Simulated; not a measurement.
# Molecular dynamics, with input and output: C4H10FGa (part 4 of 4)

C4H10FGa; RKS BLYP-d4/6-31G*. The geometry comes from this level: PBE0-D4/def2-TZVP.

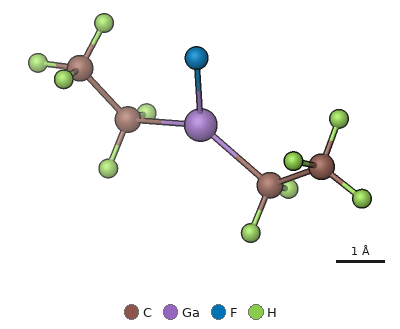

Fig. 1: The geometry at step 45 of the log (ball-and-stick view, seen at a tilt).

### Trajectory as extended XYZ, continued
```
16
Properties=species:S:1:pos:R:3:forces:R:3 step=40 time_fs=20.0 energy=-59398.93422 temperature=256.5
C    -1.2603    2.1026   -1.5404   -0.9275  -0.9391  -1.4229
C    -1.5549    0.9822   -0.5124   -0.4837  -0.0791   0.2891
Ga    0.1112    0.0128   -0.0392   -0.5938   0.5909  -1.3470
F     1.4273    0.4961   -1.1835    0.0166  -0.1804   0.3516
C     0.3806   -1.3328    1.2832    1.0674  -1.8063   0.7309
C     1.8223   -1.9629    1.1899   -0.6029  -0.0946  -0.2302
H    -0.7980    1.6124   -2.4990   -0.7814   1.1642   1.3441
H    -2.1866    2.7290   -1.7902    0.8758  -0.7776  -0.0069
H    -0.5534    2.7797   -1.0869    0.6879   0.5148  -0.0315
H    -1.8481    1.4151    0.4727   -0.2469  -0.0129  -0.2707
H    -2.3749    0.2492   -0.7968    0.6958   0.6279   0.0975
H    -0.4150   -2.1204    1.2278    0.2153   0.5128   0.0740
H     0.3237   -0.8317    2.2567   -0.3660   0.0325   0.3164
H     2.4901   -1.1167    1.1604    0.9279   0.4534   0.7582
H     2.0820   -2.7178    1.9892   -0.1852   0.6770  -0.5775
H     2.0247   -2.3675    0.1902   -0.2995  -0.6835  -0.0751
16
Properties=species:S:1:pos:R:3:forces:R:3 step=41 time_fs=20.5 energy=-59398.99537 temperature=289.9
C    -1.2614    2.1010   -1.5391   -0.7583  -0.7650  -1.2102
C    -1.5552    0.9841   -0.5113   -0.3590  -0.0597   0.3225
Ga    0.1117    0.0127   -0.0397   -0.5637   0.6135  -1.3035
F     1.4269    0.4979   -1.1858    0.0011  -0.1916   0.3604
C     0.3804   -1.3335    1.2853    1.1010  -1.7246   0.7163
C     1.8220   -1.9647    1.1918   -0.7208  -0.0214  -0.1502
H    -0.8030    1.6173   -2.4852   -0.6711   0.9877   1.0801
H    -2.1797    2.7242   -1.7985    0.7565  -0.6798   0.0294
H    -0.5417    2.7770   -1.0954    0.5493   0.4592  -0.0388
H    -1.8558    1.4071    0.4734   -0.2340   0.0407  -0.2281
H    -2.3648    0.2526   -0.7985    0.5416   0.4935   0.0384
H    -0.4179   -2.1090    1.2217    0.1187   0.3421   0.0455
H     0.3104   -0.8436    2.2619   -0.3224   0.0935   0.3395
H     2.4809   -1.1164    1.1694    1.0348   0.5532   0.7008
H     2.0981   -2.7157    1.9825   -0.2445   0.5789  -0.4606
H     2.0169   -2.3650    0.1951   -0.2292  -0.7203  -0.2413
16
Properties=species:S:1:pos:R:3:forces:R:3 step=42 time_fs=21.0 energy=-59399.05644 temperature=323.2
C    -1.2626    2.0992   -1.5381   -0.5386  -0.5290  -0.8671
C    -1.5556    0.9859   -0.5102   -0.1948  -0.0051   0.3632
Ga    0.1122    0.0127   -0.0403   -0.5318   0.6335  -1.2528
F     1.4265    0.4997   -1.1880   -0.0144  -0.2022   0.3680
C     0.3803   -1.3346    1.2876    1.1424  -1.5943   0.7305
C     1.8215   -1.9664    1.1936   -0.7827   0.1299  -0.1144
H    -0.8095    1.6246   -2.4688   -0.5084   0.7495   0.7159
H    -2.1711    2.7179   -1.8067    0.5817  -0.5424   0.0536
H    -0.5287    2.7754   -1.1040    0.3635   0.3658  -0.0640
H    -1.8640    1.3993    0.4736   -0.2213   0.0961  -0.1776
H    -2.3534    0.2572   -0.8001    0.3477   0.3192  -0.0375
H    -0.4206   -2.0969    1.2157    0.0039   0.1501   0.0112
H     0.2963   -0.8552    2.2679   -0.2722   0.1385   0.3315
H     2.4742   -1.1147    1.1800    1.0748   0.5774   0.6291
H     2.1136   -2.7123    1.9748   -0.2905   0.4443  -0.3095
H     2.0086   -2.3642    0.1994   -0.1593  -0.7314  -0.3802
16
Properties=species:S:1:pos:R:3:forces:R:3 step=43 time_fs=21.5 energy=-59399.10397 temperature=349.0
C    -1.2640    2.0973   -1.5373   -0.2922  -0.2440  -0.3986
C    -1.5560    0.9877   -0.5090   -0.0002   0.0804   0.4113
Ga    0.1126    0.0127   -0.0409   -0.4982   0.6507  -1.1953
F     1.4260    0.5015   -1.1902   -0.0300  -0.2122   0.3744
C     0.3805   -1.3360    1.2901    1.1821  -1.4264   0.7741
C     1.8209   -1.9681    1.1955   -0.7847   0.3539  -0.1297
H    -0.8173    1.6337   -2.4507   -0.2905   0.4494   0.2490
H    -2.1610    2.7102   -1.8148    0.3558  -0.3685   0.0643
H    -0.5148    2.7747   -1.1128    0.1471   0.2496  -0.0971
H    -1.8728    1.3918    0.4733   -0.2087   0.1509  -0.1230
H    -2.3411    0.2625   -0.8018    0.1234   0.1126  -0.1271
H    -0.4233   -2.0843    1.2097   -0.1190  -0.0515  -0.0274
H     0.2815   -0.8665    2.2747   -0.2154   0.1668   0.2912
H     2.4700   -1.1117    1.1922    1.0459   0.5214   0.5431
H     2.1284   -2.7078    1.9663   -0.3226   0.2798  -0.1314
H     1.9999   -2.3652    0.2027   -0.0930  -0.7130  -0.4778
16
Properties=species:S:1:pos:R:3:forces:R:3 step=44 time_fs=22.0 energy=-59399.12581 temperature=360.8
C    -1.2654    2.0954   -1.5365   -0.0435   0.0728   0.1767
C    -1.5564    0.9895   -0.5077    0.2106   0.1877   0.4650
Ga    0.1130    0.0127   -0.0415   -0.4630   0.6651  -1.1320
F     1.4256    0.5033   -1.1923   -0.0455  -0.2219   0.3799
C     0.3810   -1.3377    1.2927    1.2079  -1.2363   0.8430
C     1.8201   -1.9698    1.1972   -0.7307   0.6322  -0.1961
H    -0.8257    1.6438   -2.4320   -0.0211   0.0949  -0.3103
H    -2.1501    2.7016   -1.8227    0.0878  -0.1642   0.0613
H    -0.5006    2.7746   -1.1217   -0.0814   0.1263  -0.1288
H    -1.8821    1.3845    0.4728   -0.1960   0.2029  -0.0683
H    -2.3286    0.2681   -0.8038   -0.1170  -0.1138  -0.2256
H    -0.4262   -2.0719    1.2036   -0.2370  -0.2486  -0.0685
H     0.2663   -0.8774    2.2822   -0.1518   0.1794   0.2212
H     2.4683   -1.1074    1.2056    0.9548   0.3924   0.4431
H     2.1425   -2.7027    1.9574   -0.3417   0.0948   0.0632
H     1.9910   -2.3680    0.2050   -0.0324  -0.6637  -0.5237
16
Properties=species:S:1:pos:R:3:forces:R:3 step=45 time_fs=22.5 energy=-59399.11533 temperature=355.1
C    -1.2668    2.0934   -1.5357    0.1901   0.3985   0.8172
C    -1.5568    0.9914   -0.5063    0.4175   0.3014   0.5206
Ga    0.1134    0.0127   -0.0422   -0.4263   0.6765  -1.0635
F     1.4251    0.5050   -1.1944   -0.0608  -0.2312   0.3845
C     0.3817   -1.3396    1.2954    1.2058  -1.0416   0.9289
C     1.8192   -1.9713    1.1990   -0.6304   0.9353  -0.3053
H    -0.8342    1.6542   -2.4141    0.2839  -0.2944  -0.9291
H    -2.1390    2.6926   -1.8305   -0.2073   0.0595   0.0462
H    -0.4865    2.7747   -1.1310   -0.3044   0.0095  -0.1516
H    -1.8918    1.3778    0.4721   -0.1827   0.2497  -0.0180
H    -2.3164    0.2735   -0.8064   -0.3536  -0.3417  -0.3252
H    -0.4297   -2.0601    1.1974   -0.3350  -0.4261  -0.1091
H     0.2506   -0.8879    2.2902   -0.0823   0.1786   0.1273
H     2.4690   -1.1022    1.2201    0.8154   0.2083   0.3301
H     2.1557   -2.6973    1.9488   -0.3510  -0.0978   0.2607
H     1.9820   -2.3722    0.2060    0.0212  -0.5845  -0.5137
16
Properties=species:S:1:pos:R:3:forces:R:3 step=46 time_fs=23.0 energy=-59399.07527 temperature=333.4
C    -1.2682    2.0916   -1.5348    0.4036   0.7029   1.4494
C    -1.5571    0.9934   -0.5048    0.5963   0.4013   0.5723
Ga    0.1138    0.0127   -0.0429   -0.3885   0.6846  -0.9905
F     1.4247    0.5068   -1.1964   -0.0756  -0.2403   0.3885
C     0.3826   -1.3418    1.2984    1.1617  -0.8598   1.0208
C     1.8181   -1.9727    1.2007   -0.4956   1.2281  -0.4409
H    -0.8420    1.6638   -2.3984    0.5921  -0.6824  -1.5434
H    -2.1284    2.6838   -1.8382   -0.5069   0.2865   0.0232
H    -0.4732    2.7749   -1.1407   -0.5072  -0.0905  -0.1608
H    -1.9020    1.3717    0.4713   -0.1683   0.2890   0.0239
H    -2.3050    0.2780   -0.8097   -0.5627  -0.5480  -0.4158
H    -0.4340   -2.0493    1.1910   -0.3978  -0.5701  -0.1459
H     0.2348   -0.8979    2.2985   -0.0080   0.1678   0.0175
H     2.4715   -1.0965    1.2354    0.6450  -0.0076   0.2067
H     2.1681   -2.6922    1.9407   -0.3559  -0.2825   0.4451
H     1.9730   -2.3779    0.2057    0.0677  -0.4793  -0.4501
16
Properties=species:S:1:pos:R:3:forces:R:3 step=47 time_fs=23.5 energy=-59399.01875 temperature=302.8
C    -1.2694    2.0899   -1.5335    0.6051   0.9505   1.9700
C    -1.5572    0.9954   -0.5031    0.7217   0.4646   0.6129
Ga    0.1142    0.0128   -0.0437   -0.3499   0.6894  -0.9137
F     1.4242    0.5084   -1.1984   -0.0898  -0.2492   0.3919
C     0.3837   -1.3441    1.3015    1.0650  -0.7054   1.1057
C     1.8170   -1.9737    1.2023   -0.3373   1.4761  -0.5810
H    -0.8484    1.6719   -2.3864    0.8553  -1.0194  -2.0601
H    -2.1190    2.6756   -1.8458   -0.7824   0.4960  -0.0005
H    -0.4611    2.7749   -1.1508   -0.6789  -0.1671  -0.1540
H    -1.9126    1.3662    0.4706   -0.1521   0.3192   0.0540
H    -2.2949    0.2812   -0.8140   -0.7195  -0.7077  -0.4858
H    -0.4393   -2.0399    1.1841   -0.4127  -0.6699  -0.1752
H     0.2189   -0.9076    2.3069    0.0695   0.1506  -0.0988
H     2.4757   -1.0908    1.2512    0.4615  -0.2308   0.0763
H     2.1796   -2.6877    1.9338   -0.3633  -0.4427   0.5997
H     1.9642   -2.3848    0.2044    0.1077  -0.3542  -0.3416
16
Properties=species:S:1:pos:R:3:forces:R:3 step=48 time_fs=24.0 energy=-59398.96531 temperature=273.9
C    -1.2706    2.0884   -1.5319    0.8084   1.1085   2.2658
C    -1.5573    0.9975   -0.5014    0.7730   0.4706   0.6351
Ga    0.1145    0.0129   -0.0444   -0.3113   0.6904  -0.8336
F     1.4237    0.5101   -1.2003   -0.1031  -0.2582   0.3950
C     0.3851   -1.3466    1.3049    0.9103  -0.5874   1.1716
C     1.8157   -1.9745    1.2037   -0.1638   1.6508  -0.7014
H    -0.8528    1.6774   -2.3793    1.0207  -1.2528  -2.3777
H    -2.1114    2.6687   -1.8534   -1.0021   0.6649  -0.0152
H    -0.4507    2.7745   -1.1612   -0.8118  -0.2166  -0.1307
H    -1.9236    1.3616    0.4700   -0.1335   0.3390   0.0698
H    -2.2866    0.2827   -0.8195   -0.8037  -0.7990  -0.5241
H    -0.4456   -2.0320    1.1769   -0.3724  -0.7204  -0.1938
H     0.2033   -0.9169    2.3150    0.1478   0.1305  -0.2125
H     2.4809   -1.0856    1.2672    0.2802  -0.4403  -0.0565
H     2.1903   -2.6843    1.9282   -0.3812  -0.5635   0.7094
H     1.9557   -2.3925    0.2023    0.1426  -0.2166  -0.2012
16
Properties=species:S:1:pos:R:3:forces:R:3 step=49 time_fs=24.5 energy=-59398.93238 temperature=256.0
C    -1.2716    2.0871   -1.5298    1.0187   1.1593   2.2524
C    -1.5571    0.9997   -0.4995    0.7391   0.4068   0.6334
Ga    0.1149    0.0130   -0.0453   -0.2731   0.6874  -0.7508
F     1.4232    0.5117   -1.2022   -0.1154  -0.2672   0.3977
C     0.3867   -1.3492    1.3085    0.7000  -0.5081   1.2080
C     1.8145   -1.9750    1.2051    0.0189   1.7342  -0.7813
H    -0.8547    1.6800   -2.3779    1.0492  -1.3453  -2.4224
H    -2.1063    2.6633   -1.8611   -1.1373   0.7723  -0.0109
H    -0.4422    2.7735   -1.1719   -0.9015  -0.2376  -0.0917
H    -1.9348    1.3577    0.4696   -0.1118   0.3476   0.0701
H    -2.2802    0.2824   -0.8262   -0.8047  -0.8085  -0.5227
H    -0.4527   -2.0259    1.1692   -0.2771  -0.7226  -0.1993
H     0.1879   -0.9258    2.3226    0.2246   0.1106  -0.3153
H     2.4868   -1.0816    1.2830    0.1131  -0.6204  -0.1871
H     2.2000   -2.6822    1.9244   -0.4160  -0.6341   0.7640
H     1.9475   -2.4007    0.1997    0.1735  -0.0746  -0.0441
16
Properties=species:S:1:pos:R:3:forces:R:3 step=50 time_fs=25.0 energy=-59398.92678 temperature=252.7
C    -1.2724    2.0861   -1.5273    1.2216   1.1100   1.9094
C    -1.5568    1.0020   -0.4975    0.6217   0.2725   0.6056
Ga    0.1152    0.0131   -0.0461   -0.2361   0.6804  -0.6659
F     1.4227    0.5133   -1.2040   -0.1265  -0.2761   0.4001
C     0.3884   -1.3518    1.3123    0.4437  -0.4639   1.2073
C     1.8132   -1.9751    1.2063    0.2055   1.7199  -0.8064
H    -0.8541    1.6794   -2.3823    0.9339  -1.2907  -2.1810
H    -2.1039    2.6598   -1.8688   -1.1692   0.8047   0.0208
H    -0.4358    2.7720   -1.1829   -0.9455  -0.2302  -0.0388
H    -1.9464    1.3547    0.4694   -0.0866   0.3455   0.0552
H    -2.2757    0.2800   -0.8342   -0.7246  -0.7351  -0.4790
H    -0.4605   -2.0216    1.1610   -0.1340  -0.6835  -0.1908
H     0.1731   -0.9346    2.3295    0.2974   0.0934  -0.4004
H     2.4930   -1.0789    1.2984   -0.0316  -0.7608  -0.3110
H     2.2088   -2.6817    1.9224   -0.4714  -0.6501   0.7600
H     1.9397   -2.4091    0.1969    0.2017   0.0642   0.1148
```

This output came from the following input.

### Input file
```yaml
crystal:
  periodic: [false, false, false]
  atoms:
    - {symbol: C, position_ang: [-1.300378, 2.140426, -1.567080]}
    - {symbol: C, position_ang: [-1.538207, 1.036985, -0.542410]}
    - {symbol: Ga, position_ang: [0.071459, 0.019951, -0.050193]}
    - {symbol: F, position_ang: [1.466388, 0.419384, -1.078627]}
    - {symbol: C, position_ang: [0.506113, -1.332627, 1.309602]}
    - {symbol: C, position_ang: [1.876660, -1.979295, 1.142670]}
    - {symbol: H, position_ang: [-0.864041, 1.747353, -2.487264]}
    - {symbol: H, position_ang: [-2.232698, 2.648919, -1.830154]}
    - {symbol: H, position_ang: [-0.608057, 2.896828, -1.191250]}
    - {symbol: H, position_ang: [-1.976867, 1.438891, 0.377472]}
    - {symbol: H, position_ang: [-2.270834, 0.311165, -0.914984]}
    - {symbol: H, position_ang: [-0.290109, -2.085018, 1.303081]}
    - {symbol: H, position_ang: [0.425054, -0.839084, 2.285444]}
    - {symbol: H, position_ang: [2.675543, -1.235374, 1.148519]}
    - {symbol: H, position_ang: [2.080856, -2.695160, 1.944429]}
    - {symbol: H, position_ang: [1.956222, -2.515841, 0.194744]}
basis:
  gaussian: {orbitals: "6-31G*"}
hamiltonian: {xc: {name: BLYP}, dispersion: d4}
md: {timestep: 0.5 fs, n_steps: 50, ensemble: nve, temperature: 500, initial_velocities: maxwell_boltzmann, seed: 496}
```

Command:
```bash
dft run in.yaml --threads 4 --pin off --events-out ev --progress --plain --max-ram 11315MiB
```

### Key numbers

| quantity | value |
| --- | --- |
| outcome | finished |
| mean temperature over the second half | 269 K |
| trajectory | 50 steps, 25 fs |
| ensemble | nve |
| temperature in the input | 500 K |
| time step | 0.5 fs |
| potential energy (last step) | −59398.9272 eV |
| mean-field energy (last step) | −59398.2399 eV |
| dispersion energy (last step) | −0.6873 eV |
| SCF solution under orbital rotations (last step) | stable |
| largest force (length of the vector) (last step) | 2.701 eV/Å |
| dipole moment (last step) | 2.44 D |
| hardware | 4 threads of Arm Neoverse V2, 23 GiB of memory available, shared host |
| wall time | 1.7 min (CPU time 6.7 min) |
| peak memory | 0.74 GiB |

So short a trajectory is not equilibrated.
